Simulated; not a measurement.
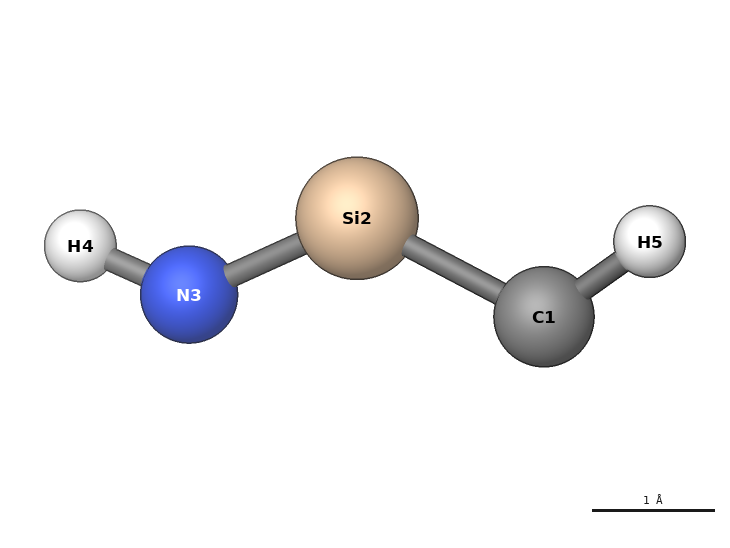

Orthographic view with a scale bar. State: charge +1, singlet. The computed structure is the end point of a PBE-D4/def2-SVP optimisation. No frequency run is at hand to confirm it as a minimum.

Give an XYZ file in the frame of the picture: x to the right, y up, z towards the viewer, origin at the mean of the atomic positions.

```xyz
5
CH2NSi
C    1.48  -0.44   0.55
Si  -0.06   0.37   0.00
N   -1.44  -0.26  -0.56
H   -2.33   0.14  -0.89
H    2.35   0.18   0.90
```

The run behind this (5 atoms in its input) took 6.5 s (wall time) on 2 threads of Intel Xeon Platinum 8488C. The host was shared with other jobs. The program was a development build.
